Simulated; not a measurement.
# Wannier-function calculation of LuP

The run: Wannier-function calculation of LuP (Pm-3m, 2 atoms in the cell). Method and program: DFT, PBE, plane waves, PAW, no spin polarisation.

The structure was built on a prototype by a generator. The geometry comes from this level: r2SCAN.

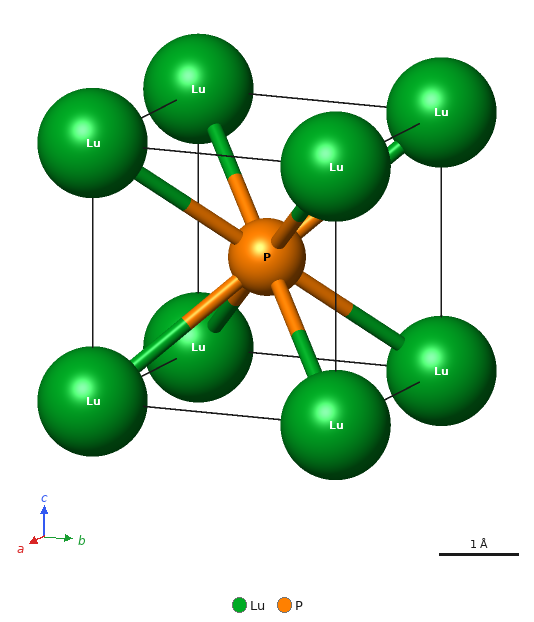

**Figure 1.** The structure as given in the input (ball-and-stick view of the cell of the calculation, seen slightly off an axis). An atom can appear more than once, as a periodic image. Near neighbours in the periodic cell (some may lie outside the picture): Lu has 8 P at 2.94 Å; P has 8 Lu at 2.94 Å.

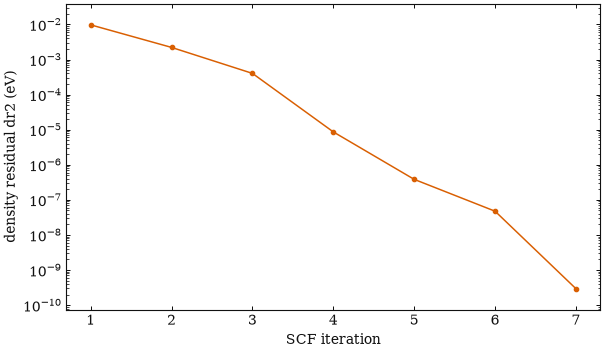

**Figure 2.** Convergence of the self-consistent field: density residual dr2 against the SCF iteration. The residual falls at every step.

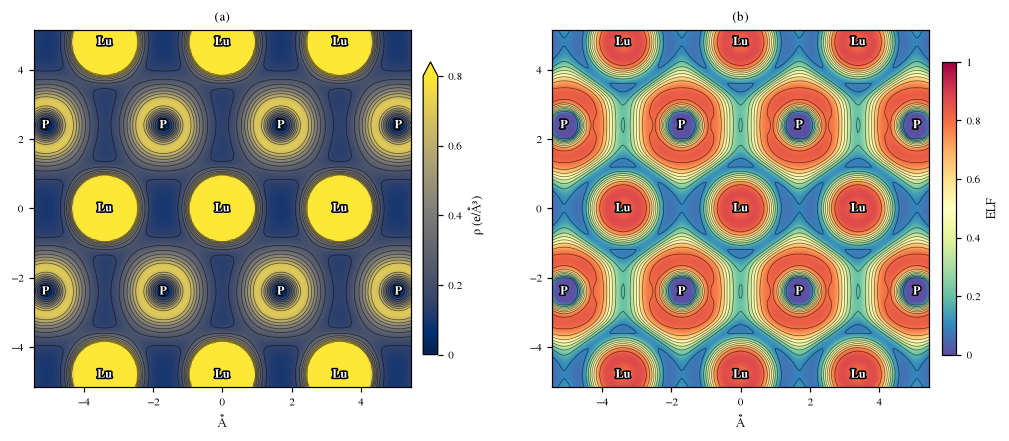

**Figure 3.** (a) valence electron density; (b) ELF on the (011) plane of the conventional cell. The section cuts through Lu and P sites. Away from the nuclei the density in this plane falls to 0.1 e/Å³ at its lowest. The strong features right at Lu lie inside the PAW spheres (semicore, d or f shells) and say nothing about bonding. The fields are those of the smooth PAW valence density.

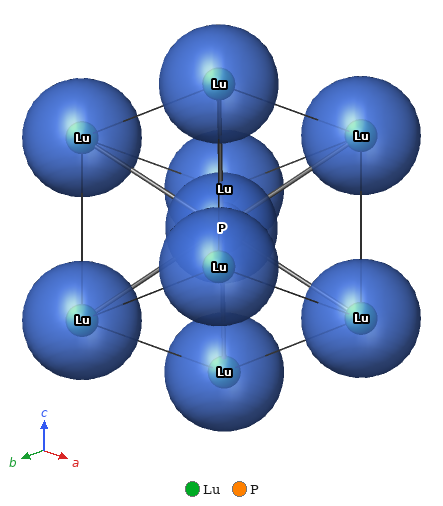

**Figure 4.** Isosurface of the valence pseudo-density at 0.5 e/Å³ (blue), seen at an oblique angle. Sticks mark near contacts. The outline is the cell set on symmetry axes. At this value the density breaks into separate islands; it holds about 80 % of the electrons treated as valence. It is pinched off along the Lu–P (2.94 Å) contacts. On the grid the lowest density along these lines, outside the cores, is 0.22 e/Å³ (Lu–P, 2.94 Å).

These pictures come from the run below.

The input
```yaml
crystal:
  lattice:
    - [3.3927954296, 0.0, 0.0]
    - [0.0, 3.3927954296, 0.0]
    - [0.0, 0.0, 3.3927954296]
  atoms:
    - { symbol: Lu, position: [0.0, 0.0, 0.0] }
    - { symbol: P, position: [0.5, 0.5, 0.5] }
kpoints:
  mp_grid: { grid: [6, 6, 6] }
  band_path:
    path:
      - [[0.0, 0.0, 0.0], [6.806139445324e-51, 0.5, 3.784352233706e-35], [0.5, 0.5, 5.676528350559e-35], [0.0, 0.0, 0.0], [0.5, 0.5, 0.5], [6.806139445324e-51, 0.5, 3.784352233706e-35]]
      - [[0.5, 0.5, 0.5], [0.5, 0.5, 5.676528350559e-35]]
    npoints: 10
hamiltonian:
  xc: pbe
scf:
  occupations: { method: fermi_dirac, width: 0.02 }
  n_extra_bands: 8
output:
  forces: false
  stress: false
  eigenvalues: true
  wannier:
    kmesh: [5, 5, 5]
    projections: [{ species: Lu, l: d, shell: 5 }, { species: P, l: p, shell: 3 }]
    minimise: true
    write_hr: true
    conv_tol: 1.0e-08
    max_iter: 1000
    disentanglement: { window: [4.61, 23.61], frozen_window: [9.61, 15.61] }
  write_density: true
  write_potential: true
  elf: true
  volumetric_format: npy
```

File wannier.win
```
! dft wannier90 interface
! projections by site (counted from 0) and shell: 0 5D, 1 3P
! states of the run's bands (counted from 1): 1-23
num_bands = 23
num_wann  = 8
num_iter  = 2000
conv_tol = 1e-8
conv_window = 5
dis_win_min = 4.61
dis_win_max = 23.61
dis_froz_min = 9.61
dis_froz_max = 15.61
dis_num_iter = 10000
guiding_centres = true
write_hr = true

begin unit_cell_cart
Ang
             3.3927954296                      0.0                      0.0
                      0.0             3.3927954296                      0.0
                      0.0                      0.0             3.3927954296
end unit_cell_cart

begin atoms_frac
Lu                       0.0                      0.0                      0.0
P                        0.5                      0.5                      0.5
end atoms_frac

mp_grid = 5 5 5
```

Launch command:
```bash
dft run input.yaml --threads 4 --pin off --max-ram 3686MiB --backend cpu --events-out ev --progress --plain --runs-dir out
```

Output
```
Lu: projections on atomic orbitals take those of the free atom [Kr 4d10] 4f14 5s2 5p6 5d1 6s2, of charge +0.00 (hamiltonian.pseudopotentials.projection_atoms); the dataset's partial waves leave at most 5.1e-5 of an orbital's norm unspanned inside its sphere
scf.n_extra_bands = 8 over 15 filled bands (N_el = 30.0): the run solves 23 bands
Engine: dft, aarch64-unknown-linux-gnu
Pseudopotentials: kind: paw
Pseudopotential: Lu, paw, valence charge 25, recommended cutoff 420 eV (normal), Lu.paw
Pseudopotential: P, paw, valence charge 5, recommended cutoff 420 eV (normal), P.paw
Functional definition: PBE
  parameter kappa = 0.804
  parameter beta = 0.06672455060314922
  exchange = pbe_x(kappa = kappa, mu = beta*pi^2/3)
  correlation = pbe_c(beta = beta)
Crystal: 2 atoms, lattice volume = 39.055 Å³
Basis set: ecut = 420 eV, 751 PW (Γ)
Bands: 23, of which v1, the nominal top of the filled ones, is band 15 counted from 1 (14 counted from 0)
Symmetry: 48 space group operations
Space group: Pm-3m (ITA 221), of the structure as read, at distance tolerance 3.4e-5 Å
k-points: 20 of 216
Non-local potential: Lu, projectors of the file, l = 0: 3, l = 1: 2, l = 2: 2, l = 3: 3
Non-local potential: P, projectors of the file, l = 0: 2, l = 1: 2, l = 2: 2
PAW form: soft (Blöchl's): semilocal exchange-correlation on the pseudo side does not see the compensation charge
PAW one-centre angular grid: Lu, 590 points (default); XC on 64 Gauss nodes
PAW one-centre angular grid: P, 110 points (default); XC on 64 Gauss nodes
Initial density: superposition of atomic densities (neutral atoms: chi_scale 0, normalization atom), corrected by the library's trained network
Initial wavefunctions: pseudopotential atomic-orbital guess
Functional: x = pbe(κ = 0.804, μ = 0.2195149727645171), c = pbe(β = 0.06672455060314922)
SCF iter   1: F=—  HF=-15490.050972 eV  |F-HF|=—  |Δ(HF+E_count)|=         —  Δρ=3.93e-3  dr2=9.71e-3  ethr=1.77e-3  ⟨swp⟩=6.3  Hψ=2706  notcnv=0  defer=1
preconditioner: auto → none  [insulator: Δε(μ)=0.103 eV  Ē_g=15.226 eV  σ=0.020 eV  W_gap=0.84  n_scr=6 (ndim 8)  ℏωp=31.4 eV  f_vac=0.000  D(μ)=0.83/eV (n_scr^D=6)  ε∞_Penn≈5.3]
SCF iter   2: F=—  HF=-15490.047738 eV  |F-HF|=—  |Δ(HF+E_count)|=   3.23e-3  Δρ=1.80e-3  dr2=2.21e-3  ethr=3.24e-5  ⟨swp⟩=3.0  Hψ=1135  notcnv=0  defer=46
SCF iter   3: F=—  HF=-15490.047924 eV  |F-HF|=—  |Δ(HF+E_count)|=   1.86e-4  Δρ=1.33e-3  dr2=4.02e-4  ethr=7.35e-6  ⟨swp⟩=3.6  Hψ=1085  notcnv=0  defer=46
SCF iter   4: F=—  HF=-15490.047381 eV  |F-HF|=—  |Δ(HF+E_count)|=   5.43e-4  Δρ=1.97e-4  dr2=8.64e-6  ethr=1.34e-6  ⟨swp⟩=3.0  Hψ=949  notcnv=0  defer=46
SCF iter   5: F=—  HF=-15490.047382 eV  |F-HF|=—  |Δ(HF+E_count)|=   9.27e-7  Δρ=4.79e-5  dr2=3.84e-7  ethr=2.88e-8  ⟨swp⟩=2.3  Hψ=912  notcnv=0  defer=46
SCF iter   6: F=—  HF=-15490.047382 eV  |F-HF|=—  |Δ(HF+E_count)|=   2.80e-7  Δρ=1.57e-5  dr2=4.75e-8  ethr=3.33e-10  ⟨swp⟩=9.6  Hψ=2209  notcnv=0
SCF iter   7: F=-15490.047382 eV  HF=-15490.047382 eV  |F-HF|=4.84e-10  |Δ(HF+E_count)|=   1.33e-9  Δρ=1.26e-6  dr2=2.94e-10  ethr=1.58e-10  ⟨swp⟩=3.9  Hψ=1230  notcnv=0
SCF 1 converged in 7 iterations: F = -15490.047382 eV  dr2 = 2.94e-10
  greatest PAW one-centre occupation: 0.998 electrons in one spin orbital (limit 2), on the Lu atom at site 0 (counted from 0), in its partial waves of l = 0
NSCF: frozen V_eff on 62 k-points
NSCF: frozen V_eff on 13 k-points
the Wannier pass solved 13 of the 125 points of its mesh, and has the states at the others by symmetry: states obtained by the crystal's operations at points that were solved too leave a residual of 2.32e-13 eV (read by the count's bands and the next), within 4.76e-6 eV
NSCF: frozen V_eff on 13 k-points
the Wannier pass solved 13 of the 125 points of its mesh, and has the states at the others by symmetry: states obtained by the crystal's operations at points that were solved too leave a residual of 3.68e-13 eV (read by the count's bands and the next), within 4.76e-6 eV
SCF converged after 7 iterations
Free energy (F): -15490.047382 eV
Harris-Foulkes:  -15490.047382 eV  (|F-HF|=4.84e-10)
Internal energy: -15490.046472 eV  (E = F + TS)
E sigma→0 (E₀):  -15490.046927 eV
Entropy (-TS):   -0.000909 eV (-0.455 meV/atom)
Fermi energy:    14.406581 eV
--- Per-component energies (eV) ---
  E_band       = 50.355163
  E_kinetic    = 490.722115
  E_local      = -6978.990993  (includes V_loc(G=0)·N_el)
  E_nonlocal   = 609.455132
  E_hartree    = 2952.236698
  E_xc         = -281.389550
  E_vxc        = -321.372526  (∫ρ·V_xc dr)
  E_paw        = -7942.981130  (= ΣΔE_a)
  E_vpaw       = 346.067415  (= ΣTr[D̂ρ^β])
  E_aug_tail   = 0.000033  (compensation charges beyond the density's cutoff)
  E_ewald      = -4339.098777
  E_smearing   = -0.000909  (= −TS)
  E_closure    = 0.000000  (closes the sum)
  Σ components = -15490.047382   (vs F -15490.047382, Δ=0.00e0)
--- Band table (eV; the first three rows and the last of 20) ---
  k-point 0: bands = ["-41.9217", "-12.4856", "-12.4856", "-12.4856", "2.4752", "9.2992", "9.2992", "9.2992", "9.3152", "9.3152", "9.3152", "9.3560", "13.5913", "13.5913", "14.6110", "14.6110", "14.6110", "17.9033", "19.0697", "19.0697", "19.0697", "24.6151", "24.6151"]
  k-point 1: bands = ["-41.9184", "-12.5756", "-12.4774", "-12.4774", "2.8335", "9.2759", "9.3054", "9.3079", "9.3079", "9.3227", "9.3227", "9.3519", "11.8409", "13.8458", "14.2897", "14.2897", "15.5259", "19.2262", "19.3994", "19.4616", "19.4616", "23.0745", "25.4048"]
  k-point 2: bands = ["-41.9119", "-12.7503", "-12.4610", "-12.4610", "3.7445", "9.1286", "9.2871", "9.3164", "9.3164", "9.3438", "9.3494", "9.3494", "9.5886", "13.7238", "13.7238", "14.4758", "17.7342", "19.5769", "20.5027", "20.5027", "20.9079", "21.0059", "24.6205"]
  k-point 19: bands = ["-41.8835", "-12.7291", "-12.7291", "-12.7291", "6.2074", "9.3098", "9.3098", "9.3098", "9.3579", "9.3579", "9.3579", "9.4857", "9.8815", "9.8815", "9.8815", "18.1470", "18.1470", "18.1470", "21.5233", "21.5233", "22.7176", "22.7176", "22.7176"]
Wannier search: line search 1 of at most 1000: gauge-dependent spread (as the search counts it) 3.8463664 Å², largest recent change 5.8e-1 Å² and fall left 2.9e-3 Å² against conv_tol 1.0e-8 Å², 0 stops escaped
Wannier search: line search 100 of at most 1000: gauge-dependent spread (as the search counts it) 3.8175297 Å², largest recent change 9.7e-9 Å² and fall left 2.6e-9 Å² against conv_tol 1.0e-8 Å², 2 stops escaped
```

File rho_z.tsv
```
# z_ang	rho[e/angstrom^3]
# format = dft-planar-average/11
# lattice	3.392795430	0.000000000	0.000000000
# lattice	0.000000000	3.392795430	0.000000000
# lattice	0.000000000	0.000000000	3.392795430
# sites	2
# site	71	0.000000000	0.000000000	0.000000000
# site	15	1.696397715	1.696397715	1.696397715
0.000000	2.468068e0
0.141366	2.228920e0
0.282733	1.666284e0
0.424099	1.078713e0
0.565466	6.546103e-1
0.706832	4.191006e-1
0.848199	3.191402e-1
0.989565	2.930358e-1
1.130932	2.941330e-1
1.272298	2.973386e-1
1.413665	2.956695e-1
1.555031	2.918151e-1
1.696398	2.901042e-1
1.837764	2.918151e-1
1.979131	2.956695e-1
2.120497	2.973386e-1
2.261864	2.941330e-1
2.403230	2.930358e-1
2.544597	3.191402e-1
2.685963	4.191006e-1
2.827330	6.546103e-1
2.968696	1.078713e0
3.110062	1.666284e0
3.251429	2.228920e0
```

File v_z.tsv
```
# z_ang	v_es[eV]	v_tot[eV]
# format = dft-planar-average/11
# xc	pbe
# density_cutoff_ev	1680
# datasets	Lu=:simpson_from_first_knot:soft	P=:simpson_from_first_knot:soft
# lattice	3.392795430	0.000000000	0.000000000
# lattice	0.000000000	3.392795430	0.000000000
# lattice	0.000000000	0.000000000	3.392795430
# sites	2
# site	71	0.000000000	0.000000000	0.000000000
# site	15	1.696397715	1.696397715	1.696397715
0.000000	-9.447163e-1	-1.314989e1
0.141366	-3.864841e-1	-1.248649e1
0.282733	1.172288e0	-1.067850e1
0.424099	3.415850e0	-8.100506e0
0.565466	5.913643e0	-5.211817e0
0.706832	8.209999e0	-2.555974e0
0.848199	9.800471e0	-7.024674e-1
0.989565	1.015923e1	-2.144093e-1
1.130932	9.318466e0	-1.061990e0
1.272298	7.910590e0	-2.621006e0
1.413665	6.555593e0	-4.236665e0
1.555031	5.641569e0	-5.360527e0
1.696398	5.326333e0	-5.744026e0
1.837764	5.641569e0	-5.360527e0
1.979131	6.555593e0	-4.236665e0
2.120497	7.910590e0	-2.621006e0
2.261864	9.318466e0	-1.061990e0
2.403230	1.015923e1	-2.144093e-1
2.544597	9.800471e0	-7.024674e-1
2.685963	8.209999e0	-2.555974e0
2.827330	5.913643e0	-5.211817e0
2.968696	3.415850e0	-8.100506e0
3.110062	1.172288e0	-1.067850e1
3.251429	-3.864841e-1	-1.248649e1
```

Key numbers

| quantity | value |
| --- | --- |
| outcome | converged |
| space group (tolerance 0.01 Å) | Pm-3m (221) |
| electrons treated | 30 |
| free energy | −15490.0474 eV |
| total spread of the Wannier functions | 25.973 Å² |
| Fermi energy | 14.407 eV |
| band gap | none (metallic) |
| hardware | 4 threads of Arm Neoverse V1, 24 GiB of memory available, shared host |
| wall time | 2.3 s (CPU time 6.8 s) |
| peak memory | 0.35 GiB |

Notes

Settings chosen away from the usual ones: mesh.
